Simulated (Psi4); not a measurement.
# PBE0/6-31G(d) (spherical functions) run of C3H5Br (allyl bromide)

What is the energy change on altering one bond length of C3H5Br (allyl bromide) at PBE0/6-31G* (spherical functions)? 

The results are computed with Psi4 1.11.

7 further runs of the same task are left out: 5 that didn't finish, 2 set aside as unsound or not needed.

### 1 The system as given

C3H5Br: 9 atoms, total charge 0, spin state singlet. SMILES: `C=CCBr`. The shape is that of a PBE0-D4/def2-TZVP optimisation. This is one conformer, not always the lowest.

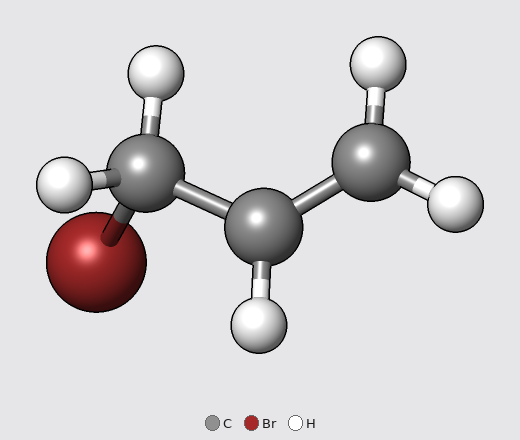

The structure, seen from a chosen angle (carbon grey, bromine red, hydrogen white).

### 2 Energy and gradient at PBE0/6-31G(d) (spherical functions)

Input file job.inp:

```
memory 2200 MB

molecule {
  C     -0.57674441     2.49489202    -0.86562685
  C      0.64770363     0.31034972    -0.79905179
  C      0.26805765    -1.60360269     1.20033514
  Br    -1.12440594    -4.73249783    -0.21799881
  H     -0.22689942     3.87140632    -2.33993448
  H     -1.97302525     2.98223349     0.55561728
  H      2.02130775    -0.15253869    -2.25308266
  H     -1.06820549    -0.98564335     2.63465616
  H      2.03226817    -2.18461789     2.08514270
  units bohr
  symmetry c1
}

set globals {
  puream true
  e_convergence 1e-09
  d_convergence 1e-08
  scf_type pk
  dft_radial_points 99
  dft_spherical_points 590
}

energy_value, wavefunction = gradient("pbe0/6-31G*", return_wfn=True)
oeprop(wavefunction, "QUADRUPOLE", "LOWDIN_CHARGES", "MAYER_INDICES")
```

Started as:

```sh
psi4 job.inp job.out -n 1
```

job.out, cut to the lines that bear on the results:

```text
[...]
  Running in c1 symmetry.
[...]
  Nuclear repulsion =  218.624762256805212
[...]
  Multiplicity = 1
[...]
  Nalpha       = 29
  Nbeta        = 29
[...]
    Number of basis functions: 84
[...]
   @RKS iter   1: -2690.29619464835332   -1.55627e+00   1.77199e-02 DIIS/ADIIS
[...]
   @RKS iter  11: -2690.70341801476570   -8.64020e-12   7.74273e-09 DIIS
[...]
    Orbital Energies [Eh]
    ---------------------
    Doubly Occupied:
       1A   -483.206695     2A    -62.653902     3A    -56.430685
       4A    -56.427100     5A    -56.427038     6A    -10.289335
       7A    -10.248815     8A    -10.236828     9A     -8.777220
      10A     -6.588423    11A     -6.575712    12A     -6.575474
      13A     -2.653514    14A     -2.649931    15A     -2.649742
      16A     -2.639537    17A     -2.639536    18A     -0.856762
      19A     -0.786788    20A     -0.691129    21A     -0.590532
      22A     -0.506484    23A     -0.465914    24A     -0.437259
      25A     -0.398978    26A     -0.382569    27A     -0.296451
      28A     -0.286140    29A     -0.278068
[...]
  @RKS Final Energy: -2690.70341801476570
   => Energetics <=
    Nuclear Repulsion Energy =            218.6247622568052122
    One-Electron Energy =               -4173.6963106602524931
    Two-Electron Energy =                1346.6570018782913394
    DFT Exchange-Correlation Energy =     -82.2888714896101590
    Empirical Dispersion Energy =           0.0000000000000000
    VV10 Nonlocal Energy =                  0.0000000000000000
    Total Energy =                      -2690.7034180147661573
[...]
  -Total Gradient:
     Atom            X                  Y                   Z
    ------   -----------------  -----------------  -----------------
       1        0.002750246427    -0.004864339514    -0.000019493689
       2       -0.003375548336     0.003489126965     0.001290148328
       3       -0.000416671845     0.000534366490    -0.000598883259
       4        0.001536915802     0.003549451217     0.001199560432
       5       -0.000038581909    -0.001631379676     0.001179909940
       6        0.001386871846    -0.001017547459    -0.000986034789
       7       -0.001195461614     0.000496727502     0.001051012394
       8        0.000936094227    -0.000790879414    -0.001740883493
       9       -0.001585776021     0.000234377939    -0.001376393357
[...]
 Multipole Moments:
 ------------------------------------------------------------------------------------
     Multipole            Electronic (a.u.)      Nuclear  (a.u.)        Total (a.u.)
 ------------------------------------------------------------------------------------
 L = 1.  Multiply by 2.5417464519 to convert [e a0] to [Debye]
 Dipole X            :         -3.7056381            4.0200005            0.3143624
 Dipole Y            :        -16.2219571           16.9904968            0.7685398
 Dipole Z            :         -0.6873686            0.9462674            0.2588989
 Magnitude           :                                                    0.8697733
 L = 2.  Multiply by 1.3450342976 to convert [e a0^2] to [Debye ang]
 Quadrupole XX       :        -67.0706062           39.7604875          -27.3101187
 Quadrupole XY       :        -69.5679112           69.3864478           -0.1814634
[...]
```

Run time: 30 s. Hardware: 1 thread of Intel Xeon Platinum 8259CL at 2.50GHz (Skylake/Cascade Lake), shared host; peak memory 1.3 GiB.

### 3 The distorted shape: a single-point energy at PBE0/6-31G(d) (spherical functions)

Input file c3h5br.xyz:

```xyz
9
C3H5Br
C     -1.082737     2.707447    -0.500346
C      0.342750     0.164230    -0.422840
C      0.141850    -0.848590     0.635190
Br    -0.595010    -2.504330    -0.115360
H     -0.897607     3.435867    -1.280516
H     -1.821617     2.965337     0.251744
H      1.069630    -0.080720    -1.192280
H     -0.565270    -0.521580     1.394200
H      1.075430    -1.156050     1.103410
```

Input file c3h5br_ase.py:

```python
import numpy as np
from ase.calculators.psi4 import Psi4
from ase.io import read

a = read('c3h5br.xyz')
calc = Psi4(atoms=a, method='pbe0', basis='6-31G*', memory='2200MB', num_threads=1, charge=0, multiplicity=1, label='psi4-calc', reference='rks')
calc.psi4.set_options({'puream': True, 'e_convergence': 1e-09, 'd_convergence': 1e-08, 'scf_type': 'pk', 'dft_radial_points': 99, 'dft_spherical_points': 590})
a.calc = calc

print(f'energy: {a.get_potential_energy():.6f} eV')
```

Started as:

```sh
python c3h5br_ase.py
```

psi4-calc.dat, cut to the lines that bear on the results:

```text
[...]
  Running in c1 symmetry.
[...]
  Nuclear repulsion =  194.595000902203935
[...]
  Multiplicity = 1
[...]
  Nalpha       = 29
  Nbeta        = 29
[...]
    Number of basis functions: 84
[...]
   @RKS iter   1: -2689.96147274514169   -1.93199e+00   1.74549e-02 ADIIS/DIIS
[...]
   @RKS iter  24: -2690.33825383037083   -2.72848e-12   4.40057e-09 DIIS
[...]
    Orbital Energies [Eh]
    ---------------------
    Doubly Occupied:
       1A   -483.207334     2A    -62.654579     3A    -56.431334
       4A    -56.427822     5A    -56.427666     6A    -10.282582
       7A    -10.267187     8A    -10.266027     9A     -8.777969
      10A     -6.589161    11A     -6.576609    12A     -6.576043
      13A     -2.654264    14A     -2.650799    15A     -2.650346
      16A     -2.640286    17A     -2.640281    18A     -0.842052
      19A     -0.729735    20A     -0.674326    21A     -0.601631
      22A     -0.477427    23A     -0.437295    24A     -0.418368
      25A     -0.409266    26A     -0.293795    27A     -0.287381
      28A     -0.240863    29A     -0.166925
[...]
  @RKS Final Energy: -2690.33825383037083
   => Energetics <=
    Nuclear Repulsion Energy =            194.5950009022039353
    One-Electron Energy =               -4125.6976038110069567
    Two-Electron Energy =                1322.9034120898274978
    DFT Exchange-Correlation Energy =     -82.1390630113951090
    Empirical Dispersion Energy =           0.0000000000000000
    VV10 Nonlocal Energy =                  0.0000000000000000
    Total Energy =                      -2690.3382538303708316
[...]
 Multipole Moments:
 ------------------------------------------------------------------------------------
     Multipole            Electronic (a.u.)      Nuclear  (a.u.)        Total (a.u.)
 ------------------------------------------------------------------------------------
 L = 1.  Multiply by 2.5417464519 to convert [e a0] to [Debye]
 Dipole X            :         -2.0261073            2.2224683            0.1963610
 Dipole Y            :        -19.2477711           20.1974815            0.9497105
 Dipole Z            :         -0.5881374            0.8485325            0.2603952
 Magnitude           :                                                    1.0041480
[...]
```

On the terminal:

```text
energy: -73207.832761 eV
```

Wall time 33 s (1 thread of Intel Xeon Platinum 8259CL at 2.50GHz (Skylake/Cascade Lake), shared host); peak memory 1.2 GiB.

### 4 What came out

At PBE0/6-31G* (spherical functions):

```
                                                         quantity           value
                                        first shape: total energy  -2690.70342 Eh
                                       first shape: dipole moment          2.21 D
                                         first shape: HOMO energy        -7.57 eV
                                         first shape: LUMO energy        -0.51 eV
                                       first shape: HOMO–LUMO gap         7.06 eV
                            first shape: largest force on an atom      0.287 eV/Å
                                    distorted shape: total energy  -2690.33825 Eh
                                   distorted shape: dipole moment          2.55 D
                                     distorted shape: HOMO energy        -4.54 eV
                                     distorted shape: LUMO energy        -2.89 eV
                                   distorted shape: HOMO–LUMO gap         1.65 eV
energy change with the C1–C2 bond stretched from 1.326 to 2.917 Å        9.937 eV
```

One bond (distorted shape) is far stretched, which a spin-restricted single reference describes badly; a broken-symmetry solution may lie lower. With the C1–C2 bond stretched from 1.326 to 2.917 Å the energy rises by 9.94 eV (959 kJ/mol). The first shape isn't relaxed at this level, so the change isn't measured from a minimum. A restricted reference can't describe the breaking bond well at this length. The largest force (first shape) is 0.29 eV/Å: the shape isn't a stationary point for this species at this level.
